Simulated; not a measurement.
## Run report: FeRu2I, single-point calculation (part 1 of 2)

FeRu2I (4 atoms in the cell), computed with DFT, r2SCAN, dispersion d4, plane waves, PAW, Ueff = 3 eV on Fe d, no spin polarisation.

The structure is a generated one, with these elements put on the sites of a known structure type; it need not be a known phase. Figures and captions count atoms from 1; the log counts them from 0 in places.

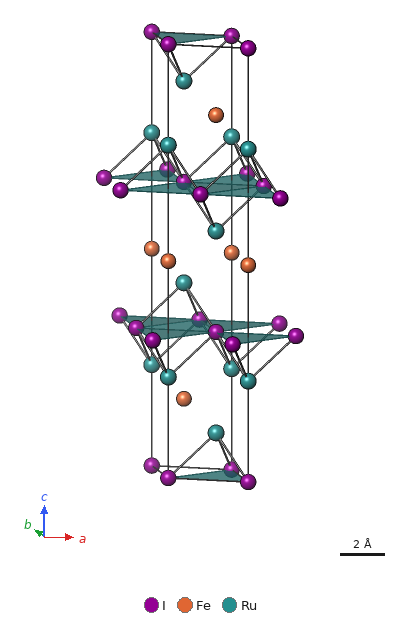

Fig. 1: The input geometry (polyhedral view of the cell 3 times as large as that of the calculation, set on its symmetry axes, seen slightly off an axis; polyhedra are completed across the faces of the cell).

**Results in brief**

- outcome: converged
- space group (tolerance 0.01 Å): R-3m (166)
- electrons treated: 65
- free energy: −23786.8148 eV
- Fermi energy: 12.337 eV
- pressure: −20.03 GPa
- largest force (length of the vector): 1.589 eV/Å
- hardware: 1 thread of an x86-64 CPU, shared host
- wall time: 22 s
- peak memory: 0.73 GiB

**Remarks**

Settings chosen away from the usual ones: hamiltonian.dispersion set to d4; hamiltonian.hubbard set to {"sites": [{"species": "Fe", "l": "d", "u_eff": 3.0}], "double_counting": "fll"}. Notes on the run: the structure was made exactly symmetric. The run has no spin polarisation, so a magnetic state may lie lower. The cell is under a tension of 20 GPa at this level, so it is not at its equilibrium volume.

**Input**
```yaml
crystal:
  lattice:
    - [1.938871, 3.358221, 0.0]
    - [-1.938871, 3.358221, 0.0]
    - [0.0, -2.238814, 6.724912]
  atoms:
    - { symbol: I, position: [0.0, 0.0, 0.0] }
    - { symbol: Fe, position: [0.5, 0.5, 0.5] }
    - { symbol: Ru, position: [0.23266, 0.23266, 0.69798] }
    - { symbol: Ru, position: [0.76734, 0.76734, 0.30202] }
  symmetry: { tolerance: 0.0003 }
kpoints:
  mp_grid: { grid: [5, 5, 5], shift: [0, 0, 0] }
magnetization:
  spin_polarized: false
scf:
  occupations: { method: fermi_dirac, width: 0.0333 }
hamiltonian:
  pseudopotentials: { kind: paw }
  xc: r2scan
  dispersion: d4
  hubbard: { sites: [{ species: Fe, l: d, u_eff: 3.0 }], double_counting: fll }
basis:
  ecutwfc: 500
output:
  forces: true
  stress: true
  eigenvalues: true
  write_density: true
  write_potential: true
  elf: true
  volumetric_format: npy
```

Run as:
```bash
dft run input.yaml --threads 1 --pin off --max-ram 2560MiB --backend cpu --events-out ev --progress --plain --runs-dir out
```

**What the program printed**
```
Warning: crystal.lattice misses the space group found at crystal.symmetry.tolerance 3.0e-4 in a digit that the deck types, which is why this is a warning: making the lattice exact moves one of its numbers by a whole unit of that number's last typed decimal, or more. The operation that it misses by the most changes a squared length by the fraction 1.07e-6. The run uses the lattice that is a stretch of the typed one, with no rotation, onto the one that keeps every operation to a double's rounding (on a very oblique basis the stretch itself rounds by more); the deck's lattice vector that moved farthest moved by 1.20e-6 Å. To run the lattice as typed, set crystal.symmetry.tolerance under 1.07e-6, the least fraction by which an operation that the lattice misses changes a squared length (the same key also sets how far an atom may lie from its image, so lowering it can lose operations that the atoms keep only within it), or set crystal.symmetry.detect: false (a key that needs symmetry detection or time reversal refuses this as the deck is read). crystal.lattice made exact, in Å and degrees: [[1.9388703991742202, 3.3582220406610994, 0.0], [-1.9388703991742202, 3.3582220406610994, 0.0], [0.0, -2.2388146937740663, 6.724912]]. Pasted over the deck's crystal.lattice, beside positions in fractional coordinates, it runs the same cell (given as lengths and angles, that cell in the form's own orientation, a rigid turn of the misfit's size from the one run here, for which a checkpoint.post_process_only pass over this run's state can be refused: where this run relaxes nothing, give such a pass this deck's own crystal.lattice, as typed; behind a relaxation, as crystal.lattice, the state's own cell, identity.cell in its checkpoint.json), and a matrix so pasted ends this notice, except on a very skew basis of the lattice, where the rounding of the pasted numbers themselves can read as a misfit: the cell is then moved again, and that move is told again. The lattice as run is in this notice's lattice.as_run_ang field (Run.prep()["deck_notices"] in Python, the deck_notice line of an events file, deck_notices of dft run --dry-run=json, or deck_notices in record.json in the deck's checkpoint.write directory).
I: projections on atomic orbitals take those of the free atom [Kr] 4d10 5s2 5p5, of charge +0.00 (hamiltonian.pseudopotentials.projection_atoms); the dataset's partial waves leave at most 9.4e-6 of an orbital's norm unspanned inside its sphere
Fe: projections on atomic orbitals take those of the free atom [Ne] 3s2 3p6 3d6 4s2, of charge +0.00 (hamiltonian.pseudopotentials.projection_atoms); the dataset's partial waves leave at most 1.1e-6 of an orbital's norm unspanned inside its sphere
Ru: projections on atomic orbitals take those of the free atom [Ar 3d10] 4s2 4p6 4d7 5s1, of charge +0.00 (hamiltonian.pseudopotentials.projection_atoms); the dataset's partial waves leave at most 8.1e-6 of an orbital's norm unspanned inside its sphere
Engine: dft, x86_64-unknown-linux-gnu
Pseudopotentials: kind: paw
Pseudopotential: I, paw, valence charge 17, recommended cutoff 500 eV (meta_gga), I.paw
Pseudopotential: Fe, paw, valence charge 16, recommended cutoff 500 eV (meta_gga), Fe.paw
Pseudopotential: Ru, paw, valence charge 16, recommended cutoff 500 eV (meta_gga), Ru.paw
Functional definition: r2SCAN
  parameter k0 = 0.174
  parameter k1 = 0.065
  parameter a1 = 4.9479
  exchange = r2scan_x(k0 = k0, k1 = k1, a1 = a1)
  correlation = r2scan_c
Crystal: 4 atoms, lattice volume = 87.574 Å³
Basis set: ecut = 500 eV, 2209 PW (Γ), exchange–correlation on 120×120×216 points (64 copies of the dense FFT grid, shifted against one another)
Bands: 39, of which v1, the nominal top of the filled ones, is band 33 counted from 1 (32 counted from 0)
Symmetry: 12 space group operations
Space group: R-3m (ITA 166), of the structure as read, at distance tolerance 1.3e-3 Å
k-points: 19 of 125
Non-local potential: I, projectors of the file, l = 0: 2, l = 1: 2, l = 2: 2, l = 3: 2
Non-local potential: Fe, projectors of the file, l = 0: 3, l = 1: 2, l = 2: 3, l = 3: 1
Non-local potential: Ru, projectors of the file, l = 0: 3, l = 1: 2, l = 2: 2, l = 3: 1
PAW form: soft (Blöchl's): semilocal exchange-correlation on the pseudo side does not see the compensation charge
PAW frozen core: I, regenerated for the run's functional (the file was generated under x = pbe(κ = 0.804, μ = 0.2195149727645171), c = pbe(β = 0.06672455060314922))
PAW frozen core: Fe, regenerated for the run's functional (the file was generated under x = pbe(κ = 0.804, μ = 0.2195149727645171), c = pbe(β = 0.06672455060314922))
PAW frozen core: Ru, regenerated for the run's functional (the file was generated under x = pbe(κ = 0.804, μ = 0.2195149727645171), c = pbe(β = 0.06672455060314922))
PAW one-centre angular grid: I, 590 points (default); XC on 160 Gauss nodes
PAW one-centre angular grid: Fe, 590 points (default); XC on 160 Gauss nodes
PAW one-centre angular grid: Ru, 590 points (default); XC on 160 Gauss nodes
Initial density: superposition of atomic densities (chi_scale 0.1, normalization cell, long waves of neutral atoms under a Hubbard term (reshape's long-wave potential 0.23 eV rms, cloud 2.85 Å wide))
Initial wavefunctions: pseudopotential atomic-orbital guess
Functional: x = r2scan, c = r2scan; τ floored in thin density (d = 2e-4 eV/Å³)
SCF iter   1: F=—  HF=-23810.895987 eV  |F-HF|=—  |Δ(HF+E_count)|=         —  Δρ=3.78e-1  dr2=2.22e2  dr2_τ=2.11e0  ethr=3.10e-3  ⟨swp⟩=6.4  Hψ=2788  notcnv=0
preconditioner: auto → Kerker (q_TF=auto, 2.596 Å⁻¹)  [metal: Δε(μ)=0.001 eV  Ē_g=5.862 eV  σ=0.033 eV  W_gap=0.00  n_scr=28 (ndim 8)  ℏωp=22.1 eV  f_vac=0.000  D(μ)=12.08/eV (n_scr^D=190)]
SCF iter   2: F=—  HF=-23823.315392 eV  |F-HF|=—  |Δ(HF+E_count)|=    1.24e1  Δρ=6.25e-1  dr2=3.60e2  dr2_τ=1.16e1  ethr=3.10e-3  ⟨swp⟩=7.1  Hψ=2259  notcnv=0  defer=1
preconditioner: auto → Resta (q_TF=auto, 2.596 Å⁻¹)  ε∞=10.4  [insulator: Δε(μ)=0.197 eV  Ē_g=7.220 eV  σ=0.033 eV  W_gap=0.89  n_scr=28 (ndim 8)  ℏωp=22.1 eV  f_vac=0.000  D(μ)=0.37/eV (n_scr^D=0)  ε∞_Penn≈10.4]
SCF iter   3: F=—  HF=-23795.247102 eV  |F-HF|=—  |Δ(HF+E_count)|=    2.81e1  Δρ=4.11e-1  dr2=1.44e2  dr2_τ=3.71e0  ethr=3.10e-3  ⟨swp⟩=4.3  Hψ=1779  notcnv=0  defer=25
SCF iter   4: F=—  HF=-23791.234790 eV  |F-HF|=—  |Δ(HF+E_count)|=    4.01e0  Δρ=1.52e-1  dr2=6.69e1  dr2_τ=2.91e-1  ethr=3.10e-3  ⟨swp⟩=4.2  Hψ=1943  notcnv=0
SCF iter   5: F=—  HF=-23789.768901 eV  |F-HF|=—  |Δ(HF+E_count)|=    1.47e0  Δρ=3.01e-1  dr2=9.52e1  dr2_τ=4.69e-1  ethr=3.10e-3  ⟨swp⟩=4.4  Hψ=1791  notcnv=0  defer=1
SCF iter   6: F=—  HF=-23787.959557 eV  |F-HF|=—  |Δ(HF+E_count)|=    1.81e0  Δρ=2.33e-1  dr2=5.31e1  dr2_τ=3.53e-1  ethr=3.10e-3  ⟨swp⟩=4.1  Hψ=1256  notcnv=0  defer=1
SCF iter   7: F=—  HF=-23786.398543 eV  |F-HF|=—  |Δ(HF+E_count)|=    1.56e0  Δρ=5.75e-2  dr2=2.59e0  dr2_τ=9.31e-2  ethr=3.10e-3  ⟨swp⟩=3.1  Hψ=1628  notcnv=0
SCF iter   8: F=—  HF=-23786.477271 eV  |F-HF|=—  |Δ(HF+E_count)|=   7.87e-2  Δρ=5.12e-2  dr2=2.62e0  dr2_τ=3.79e-2  ethr=3.10e-3  ⟨swp⟩=2.3  Hψ=1188  notcnv=0  defer=1
SCF iter   9: F=—  HF=-23786.416535 eV  |F-HF|=—  |Δ(HF+E_count)|=   6.07e-2  Δρ=1.85e-2  dr2=4.00e-1  dr2_τ=7.28e-3  ethr=3.10e-3  ⟨swp⟩=2.2  Hψ=838  notcnv=0
SCF iter  10: F=—  HF=-23786.469793 eV  |F-HF|=—  |Δ(HF+E_count)|=   5.33e-2  Δρ=2.59e-2  dr2=7.06e-1  dr2_τ=8.13e-3  ethr=6.15e-4  ⟨swp⟩=2.4  Hψ=953  notcnv=0  defer=1
SCF iter  11: F=—  HF=-23786.592320 eV  |F-HF|=—  |Δ(HF+E_count)|=   1.23e-1  Δρ=4.26e-2  dr2=1.76e0  dr2_τ=3.75e-2  ethr=6.15e-4  ⟨swp⟩=2.2  Hψ=875  notcnv=0  recentre
SCF iter  12: F=—  HF=-23786.510675 eV  |F-HF|=—  |Δ(HF+E_count)|=   8.16e-2  Δρ=1.24e-2  dr2=3.12e-2  dr2_τ=1.20e-3  ethr=6.15e-4  ⟨swp⟩=2.2  Hψ=1037  notcnv=0
SCF iter  13: F=—  HF=-23786.692574 eV  |F-HF|=—  |Δ(HF+E_count)|=   1.82e-1  Δρ=3.01e-2  dr2=9.20e-1  dr2_τ=1.61e-2  ethr=4.80e-5  ⟨swp⟩=2.4  Hψ=1592  notcnv=0
SCF iter  14: F=—  HF=-23786.714110 eV  |F-HF|=—  |Δ(HF+E_count)|=   2.15e-2  Δρ=9.91e-3  dr2=2.11e-2  dr2_τ=4.83e-3  ethr=4.80e-5  ⟨swp⟩=2.7  Hψ=1271  notcnv=0
SCF iter  15: F=—  HF=-23786.783866 eV  |F-HF|=—  |Δ(HF+E_count)|=   6.98e-2  Δρ=6.39e-3  dr2=8.67e-3  dr2_τ=7.30e-4  ethr=3.25e-5  ⟨swp⟩=2.7  Hψ=1206  notcnv=0  defer=1
SCF iter  16: F=—  HF=-23786.795678 eV  |F-HF|=—  |Δ(HF+E_count)|=   1.18e-2  Δρ=9.89e-3  dr2=8.16e-2  dr2_τ=1.83e-3  ethr=1.33e-5  ⟨swp⟩=2.1  Hψ=1530  notcnv=0  recentre
SCF iter  17: F=—  HF=-23786.814055 eV  |F-HF|=—  |Δ(HF+E_count)|=   1.84e-2  Δρ=2.93e-3  dr2=9.19e-3  dr2_τ=1.49e-4  ethr=1.33e-5  ⟨swp⟩=3.0  Hψ=1497  notcnv=0  defer=1
SCF iter  18: F=—  HF=-23786.811936 eV  |F-HF|=—  |Δ(HF+E_count)|=   2.12e-3  Δρ=3.50e-3  dr2=1.13e-2  dr2_τ=1.81e-4  ethr=1.33e-5  ⟨swp⟩=2.0  Hψ=977  notcnv=0
SCF iter  19: F=—  HF=-23786.814094 eV  |F-HF|=—  |Δ(HF+E_count)|=   2.16e-3  Δρ=1.65e-3  dr2=2.14e-3  dr2_τ=5.30e-5  ethr=1.33e-5  ⟨swp⟩=2.1  Hψ=1063  notcnv=0
SCF iter  20: F=—  HF=-23786.814609 eV  |F-HF|=—  |Δ(HF+E_count)|=   5.15e-4  Δρ=5.10e-4  dr2=6.50e-5  dr2_τ=4.05e-6  ethr=3.29e-6  ⟨swp⟩=2.0  Hψ=1035  notcnv=0
SCF iter  21: F=—  HF=-23786.814794 eV  |F-HF|=—  |Δ(HF+E_count)|=   1.85e-4  Δρ=5.22e-4  dr2=2.71e-4  dr2_τ=3.33e-6  ethr=1.00e-7  ⟨swp⟩=2.2  Hψ=1386  notcnv=0
SCF iter  22: F=—  HF=-23786.814782 eV  |F-HF|=—  |Δ(HF+E_count)|=   1.18e-5  Δρ=5.00e-5  dr2=2.08e-6  dr2_τ=5.94e-8  ethr=1.00e-7  ⟨swp⟩=1.9  Hψ=891  notcnv=0
SCF iter  23: F=—  HF=-23786.814782 eV  |F-HF|=—  |Δ(HF+E_count)|=   6.38e-8  Δρ=2.24e-5  dr2=4.23e-7  dr2_τ=1.74e-8  ethr=3.20e-9  ⟨swp⟩=2.0  Hψ=1009  notcnv=0
SCF iter  24: F=—  HF=-23786.814782 eV  |F-HF|=—  |Δ(HF+E_count)|=   3.43e-8  Δρ=2.20e-5  dr2=5.00e-7  dr2_τ=1.08e-8  ethr=6.51e-10  ⟨swp⟩=2.0  Hψ=898  notcnv=0
SCF iter  25: F=-23786.814782 eV  HF=-23786.814782 eV  |F-HF|=7.64e-11  |Δ(HF+E_count)|=   1.38e-8  Δρ=1.40e-6  dr2=1.46e-9  dr2_τ=2.29e-10  ethr=1.54e-10  ⟨swp⟩=9.7  Hψ=5476  notcnv=0
WARN: dispersion: an atom stands within reach of a switch of its C6 between two reference coordination numbers of its element: through that C6 alone, e_disp changes by 0.025 eV or more while the distances to its neighbours run over a stretch of 0.05 Å that contains this geometry (sites counted from 0 in the run's list of atoms or, in a supercell that it derives, in that cell's: here a list of 4) — site 1 (Fe): coordination number 4.764 (about 4.53 to 5.00 with every neighbour 0.05 Å farther or nearer), switch near 5.002 between the references 1.530 (weight 1.00) and 8.475 (weight 0.00), e_disp changing by some 0.03 eV. This is how the published method behaves, and the energy and the forces stay consistent. Where you compare this geometry's total energy with another's, compare their components.e_disp too, and, where the geometries are yours to choose, keep both on one side of the switch, which a site's coordination number tells: a relaxation that ends in reach of it can search the other side under relax.adjacent_minimum: search, except where no move that the cell, the constraints and the symmetry allow carries the atom there
SCF 1 converged in 25 iterations: F = -23786.814782 eV  dr2 = 1.46e-9
  greatest PAW one-centre occupation: 1.001 electrons in one spin orbital (limit 2), on the Fe atom at site 1 (counted from 0), in its partial waves of l = 1
```

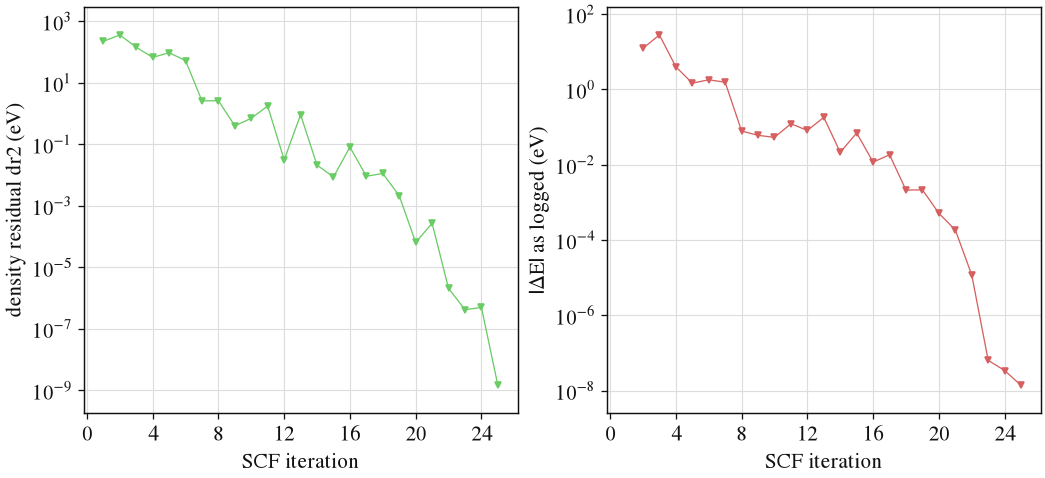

Fig. 2: Convergence of the self-consistent field: density residual dr2 and size of the energy change against the SCF iteration. The residual falls unevenly and jumps up by a factor of two or more 4 times on the way down.
